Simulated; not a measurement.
# SrHfO3 (model cell, started as cubic perovskite with Hf in the octahedra): phonons and vibrational spectra, part 3 of 3

Aim: the vibrations of SrHfO3 (model cell, started as cubic perovskite with Hf in the octahedra), their spectra, and whether the structure is stable.

DFT LDA, scalar-relativistic, plane waves, PAW; PAW set soft_1.

So far. Step 3 (Relaxing to small forces for the phonons): The forces vanish by symmetry and the pressure is -0.002 GPa, within the tolerances set. The cell now holds 13.47 Å³/atom. Step 4 (Zone-centre response): Before it was imposed, the acoustic sum rule was missed by 3.2e-4 eV/Å² and the charge sum rule by 1.9e-5 e. Small misses are needed for a sound result but don't prove that mesh and cutoff are converged. The relaxed cell has a = 4.069 Å (conventional setting).

The structure was built from a prototype and need not be the compound's stable phase.

## (5) Response at finite wavevector

Stability and thermal properties need the whole zone. Linear response on a 4×4×4 q mesh gives force constants as far as a supercell of that size would, and the tensors from the zone-centre run are typed in so that the long-range dipole term is interpolated apart.

Input file input.yaml:

```yaml
crystal:
  lattice:
    - [4.0685590772, 0.0, 0.0]
    - [0.0, 4.0685590772, 0.0]
    - [0.0, 0.0, 4.0685590772]
  atoms:
    - { symbol: Sr, position: [0.0, 0.0, 0.0] }
    - { symbol: Hf, position: [0.5, 0.5, 0.5] }
    - { symbol: O, position: [0.5, 0.5, 0.0] }
    - { symbol: O, position: [0.5, 0.0, 0.5] }
    - { symbol: O, position: [0.0, 0.5, 0.5] }
kpoints:
  mp_grid: { grid: [8, 8, 8] }
hamiltonian:
  xc: lda
  pseudopotentials: { kind: paw, paw: { folder: soft_1 }, xc_functional: pbe }
scf:
  occupations: { method: fixed }
output:
  eigenvalues: true
phonons:
  method: dfpt
  qmesh: [4, 4, 4]
  temperatures: { t_max: 1000, t_step: 50 }
  qpath:
    path:
      - [[0.0, 0.0, 0.0], [0.0, 0.5, 0.0], [0.5, 0.5, 0.0], [0.0, 0.0, 0.0], [0.5, 0.5, 0.5], [0.0, 0.5, 0.0]]
      - [[0.5, 0.5, 0.5], [0.5, 0.5, 0.0]]
    npoints: 10
  non_analytic_term:
    high_frequency_dielectric_tensor: [[4.4835, 0.0, 0.0], [0.0, 4.4835, 0.0], [0.0, 0.0, 4.4835]]
    born_effective_charges:
      - { species: Sr, tensor: [[2.5858, 0.0, 0.0], [0.0, 2.5858, 0.0], [0.0, 0.0, 2.5858]] }
      - { species: Hf, tensor: [[5.8021, 0.0, 0.0], [0.0, 5.8021, 0.0], [0.0, 0.0, 5.8021]] }
      - { species: O, tensor: [[-1.8735, 0.0, 0.0], [0.0, -1.8735, 0.0], [0.0, 0.0, -4.641]] }
      - { species: O, tensor: [[-1.8735, 0.0, 0.0], [0.0, -4.641, 0.0], [0.0, 0.0, -1.8735]] }
      - { species: O, tensor: [[-4.641, 0.0, 0.0], [0.0, -1.8735, 0.0], [0.0, 0.0, -1.8735]] }
    source: "zone-centre run at this cell"
```

Run with:

```bash
$ dft run input.yaml --threads 8 --pin off --max-ram 16384MiB --backend cpu --events-out ev --progress --plain --runs-dir out
```

Numbers of over 12 decimals in the logs are rounded to 6 here.

Output:

```text
[...]
Crystal: 5 atoms, lattice volume = 67.348 Å³
Basis set: ecut = 420 eV, 1357 PW (Γ), exchange–correlation on 60×60×60 points (8 copies of the dense FFT grid, shifted against one another)
Bands: 33, of which v1, the nominal top of the filled ones, is band 27 counted from 1 (26 counted from 0)
Symmetry: 48 space group operations
k-points: 35 of 512
[...]
SCF iter   1: F=—  HF=-20598.539665 eV  |F-HF|=—  |Δ(HF+E_count)|=         —  Δρ=9.14e-2  dr2=4.71e0  ethr=3.10e-3  ⟨swp⟩=5.1  Hψ=4337  notcnv=0  defer=106
[...]
SCF iter  12: F=-20597.173356 eV  HF=-20597.173356 eV  |F-HF|=1.46e-11  |Δ(HF+E_count)|=  1.46e-11  Δρ=1.05e-7  dr2=6.60e-12  ethr=1.00e-12  ⟨swp⟩=13.4  Hψ=8606  notcnv=0
SCF 1 converged in 12 iterations: F = -20597.173356 eV  dr2 = 6.60e-12
[...]
NSCF: frozen V_eff on 35 k-points
[...]
DFPT response loops at q = (0, 0, 0) (fractional): preconditioner auto → none (the input reference at scf.mixing.eps_inf says where Resta's filter doesn't serve); β = 0.50; Broyden in place of MSR1
[...]
SCF converged after 12 iterations
Free energy (F): -20597.173356 eV
[...]
Internal energy: -20597.173356 eV  (E = F + TS)
E sigma→0 (E₀):  -20597.173356 eV
Fermi energy:    10.490427 eV
[...]
--- Band table (eV; the first three rows and the last of 35) ---
  k-point 0: bands = [... 23 lower, 9.4740, 10.3638, 10.3638, 10.3638, 14.1916, 14.1916, 14.1916, 15.2151, ... 2 higher]
  k-point 1: bands = [... 23 lower, 9.3530, 9.8270, 10.3093, 10.3093, 14.2625, 14.6000, 14.6000, 15.5561, ... 2 higher]
  k-point 2: bands = [... 23 lower, 8.9237, 9.0872, 10.2285, 10.2285, 14.4528, 15.5691, 15.5691, 16.1568, ... 2 higher]
  k-point 34: bands = [... 23 lower, 6.8691, 10.4904, 10.4904, 10.4904, 16.7801, 16.7801, 16.7801, 18.9291, ... 2 higher]
--- Phonons (Γ-DFPT): 4 representative perturbations + reference (Σ response iterations 12) ---
  ASR residual: 6.197e-5 → 0.000e0 eV/Å²; symmetrization residual: 1.559e-6 eV/Å²
  ASR residual per site (eV/Å²): 1.02e-5 1.97e-5 6.20e-5 6.20e-5 6.20e-5
[...]
--- Phonons (arbitrary-q DFPT): 10 irreducible q on the 4×4×4 mesh ---
  q = [0.0000, 0.0000, 0.0000] (star 1, of the zone-centre solve; hermiticity 1.57e-7, symmetrization 2.28e-12): -68.48 -68.48 -68.48 0.00 0.00 0.00 101.32 101.32 101.32 177.81 177.81 177.81 612.51 612.51 612.51
  q = [0.0000, 0.0000, 0.2500] (star 6, 9 solved perturbations in 1560 linear systems a pass and spin channel, the states on 200 of 512 k-point pairs; hermiticity 9.07e-8, symmetrization 1.19e-12): -27.21 -27.21 47.68 47.68 117.25 136.48 144.83 144.83 150.02 199.18 199.18 360.96 609.04 609.04 803.26
[...]
q = [0.0000, 0.2500, -0.5000] (star 12, 15 solved perturbations on 200 of 512 k-point pairs; hermiticity 1.25e-7, symmetrization 1.38e-14): -101.74 37.57 55.42 57.44 97.24 136.43 174.02 197.09 240.01 258.07 287.04 381.69 601.97 659.50 844.62
[...]
sum rule: each row above includes the acoustic sum rule's correction from the zone centre's row sums; it moved no ω² by more than (1.03 cm⁻¹)²
  mesh force constants: q→R imaginary residual 1.23e-18; ASR residual 6.197e-5 → 0.000e0 eV/Å²; symmetrization residual 4.619e-14 eV/Å²
  interpolated dispersion: 63 rows × 15 modes
  density of states and harmonic sums: on the 16×16×16 q-mesh, interpolated from the force constants of a 4×4×4 supercell (with the dipole–dipole term of supplied tensors)
  largest difference from the sums on the solved wave vectors: F 8.15e-2 eV, S 1.10e-4 and C_V 2.80e-5 eV/K
  zero-point energy: 0.243923 eV/cell   skipped modes (ω ≤ 0): 328, of them read as no rigid motion or as one in doubt: 325 (1.923e0 modes/cell left out, lowest -186.91 cm⁻¹)   left out of the sums: 1.28e-1 of the cell's modes: C_V's classical limit lies that fraction below 3 k_B per atom; for a crystal, a wire or a layer, F and S can be off by more, and a phonons.interpolated_qmesh denser along its periods is the remedy for the sampling
```

Wall time 8.7 min (8 threads of Arm Neoverse V2, shared host); peak memory 2.8 GiB.

This step gave:

| Property | Result |
| --- | --- |
| sum-rule residual before enforcement | 6.20e-5 eV/Å² |
| lowest frequency on the path | -186.9 cm⁻¹ |
| highest frequency on the path or at a solved wavevector | 892.5 cm⁻¹ |
| lowest mode on the q mesh (acoustic modes at Γ apart) | -186.9 cm⁻¹ |

Frequencies (cm⁻¹) solved at each irreducible wavevector; negative means imaginary. Frequencies by wavevector, by row:

```tsv
q in reciprocal lattice units	star	mode 1	mode 2	mode 3	mode 4	mode 13	mode 14	mode 15
0 0 0	1	-68.5	-68.5	-68.5	0	612.5	612.5	612.5
0 0 0.25	6	-27.2	-27.2	47.7	47.7	609	609	803.3
0 0 -0.5	3	47	47	60.4	60.4	605.3	605.3	824.9
0 0.25 0.25	12	-77.5	-7.3	37.7	84.3	605.6	652.1	824.3
0 0.25 -0.5	12	-101.7	37.6	55.4	57.4	602	659.5	844.6
0 -0.5 -0.5	3	-174.1	-33.6	-33.6	66	598.4	679.3	865
0.25 0.25 0.25	8	-93.6	-57	-57	64.1	648	648	842.9
0.25 0.25 -0.5	12	-123.7	-82.1	-53.3	59.3	643.9	661.4	861.2
0.25 -0.5 -0.5	6	-180.5	-108.2	-108.2	68.8	646.8	674.5	878.4
-0.5 -0.5 -0.5	1	-186.9	-186.9	-186.9	70.1	669.6	669.6	892.5
```

Interpolated from a 4×4×4 q mesh, with the LO-TO term (at Γ the limit along the path; where Γ stands inside the path, tables give the limit on arrival). The phonon branches at the labelled points (cm⁻¹):

```tsv
point	branch 1	branch 2	branch 3	branch 4	branch 12	branch 13	branch 14	branch 15
Γ	-68	-68	0	0	348	612	612	776
X	47	47	60	60	373	605	605	825
M	-174	-34	-34	66	390	598	679	865
Γ	-68	-68	0	0	348	612	612	776
R	-187	-187	-187	70	368	670	670	892
X	47	47	60	60	373	605	605	825
jump to R	-187	-187	-187	70	368	670	670	892
M	-174	-34	-34	66	390	598	679	865
```

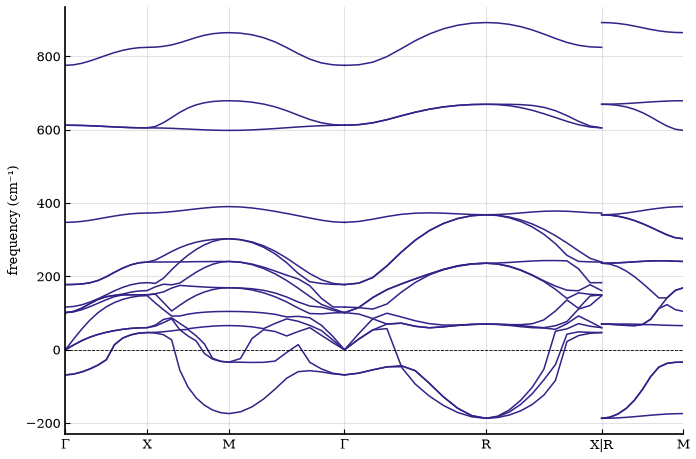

Phonon branches along the path.

The phonon density of states has structure finer than the step of the table below, so its rows give means over 50 cm⁻¹, whole bins alone (the curve runs from -185 to 895 cm⁻¹). Peaks (cm⁻¹: height): -35.0: 0.0199, 65.0: 0.0841, 105.0: 0.0387, 155.0: 0.0346, 235.0: 0.0567, 375.0: 0.0595, 615.0: 0.0354.

Tetrahedra on a 16×16×16 mesh, mean over bins of 10 cm-1. Interpolated from a 4×4×4 q mesh. Table of phonon density of states by wavenumber; means over each step:

```tsv
wavenumber (cm⁻¹)	phonon density of states (1/cm⁻¹/cell)
-150	0.00872
-100	0.00825
-50	0.0154
0	0.00995
50	0.0393
100	0.0331
150	0.0287
200	0.0258
250	0.0269
300	0.0162
350	0.0164
400	0.0104
450	0
500	0
550	0
600	0.0154
650	0.0227
700	0.00187
750	4.5e-5
800	0.00476
850	0.0135
```

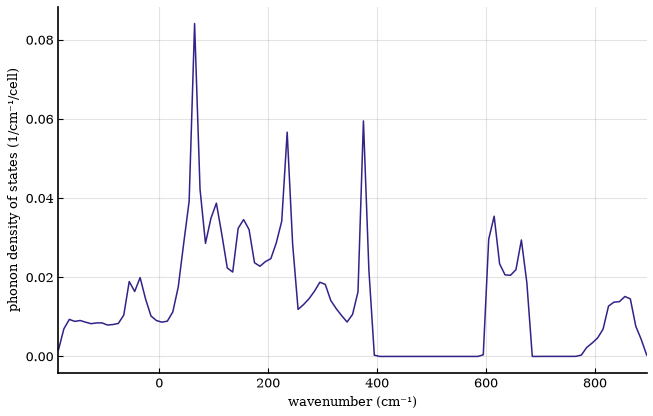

Phonon density of states against wavenumber.

The partial phonon density of states has structure finer than the step of the table below, so its rows give means over 100 cm⁻¹, whole bins alone (the curve runs from -195 to 928 cm⁻¹). Peaks (cm⁻¹: height): Hf 108.8: 0.0139, 165.3: 0.0171, 236.0: 0.0204, 377.3: 0.00329; O -60.9: 0.0112, 158.2: 0.0153, 236.0: 0.0222, 377.3: 0.0347, 610.5: 0.0293, 667.0: 0.0246, 857.8: 0.0143; Sr -32.6: 0.0131, 66.4: 0.0404.

Phonopy on the run's constants, 15x15x15 mesh, Gaussian sigma 8.0 cm-1. Interpolated from a 4×4×4 q mesh. The partial phonon density of states by wavenumber; means over each step; values in 1/cm⁻¹/cell:

```tsv
wavenumber (cm⁻¹)	Hf	O	Sr
-100	1.2e-4	0.00793	0.00183
0	7.3e-4	0.00364	0.0102
100	0.0114	0.0111	0.0147
200	0.0143	0.0142	0.00182
300	0.00219	0.0110	0.00121
400	8.6e-4	0.00978	1.8e-4
500	0	0	0
600	2.3e-4	0.0128	1.4e-6
700	3.2e-5	0.00698	0
800	1.1e-4	0.00568	2.5e-5
```

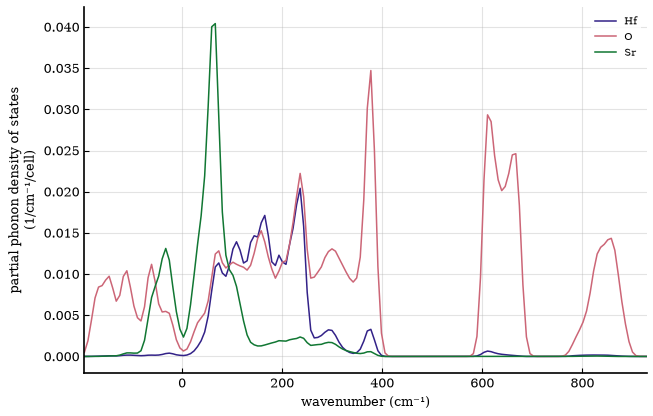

Partial phonon density of states, plotted against wavenumber.

Symmetry leaves 10 wavevectors to solve. The lowest mode among them, the acoustic zeros apart, lies at q = (-0.5, -0.5, -0.5) and is imaginary, 186.9i cm⁻¹, so the energy falls along it.

## (6) Results

- space group after relaxation (within 0.01 Å): Pm-3m
- volume per atom: 13.5 Å³
- gap on the k-mesh: 3.70 eV
- highest optical mode at the zone centre (no LO-TO term): 613 cm⁻¹
- top of the zone-centre spectrum with the field: 776 cm⁻¹
- lowest optical zone-centre mode: -68.5 cm⁻¹
- mean high-frequency dielectric constant: 4.48
- largest Born charge (third of the trace): 5.80 e
- lowest mode on the q mesh (acoustic modes at Γ apart): -187 cm⁻¹
- highest frequency on the path or at a solved wavevector: 893 cm⁻¹
- imaginary modes on the 4×4×4 q mesh: yes

What this shows: Modes are clearly imaginary (beyond 10i cm⁻¹) at 9 of the 10 irreducible wavevectors, most at q = (-0.5, -0.5, -0.5) (186.9i cm⁻¹), so this structure is not a minimum of the energy. Without the field, the optical modes at Γ span -68 to 613 cm⁻¹ (negative means imaginary). The highest mode in this list at Γ, 612.5 cm⁻¹, is mostly motion of O (98 % of the kinetic energy). With the macroscopic field of the longitudinal modes the top of the zone-centre spectrum lies at 776 cm⁻¹, against 613 cm⁻¹ without it. Among the real modes, the strongest infrared line is at 612 cm⁻¹. Spin-orbit coupling is left out, which can matter for the heavy elements here. The PAW files were made for PBE and serve the other functionals too. The starting cell was built on a prototype and not taken from a measurement, so the phase need not exist. These are harmonic frequencies at zero temperature: anharmonic shifts, linewidths and thermal expansion are left out.

[Logs are printed without paths, hosts, clocks, repeated set-up lines and the standing remarks that a program may print on its own settings, such as how far it seeks lower states.]

[Hosts, paths, dates, database ids (printed as entryN), source tags and the programs' standing remarks are cut or masked in the printed files.]
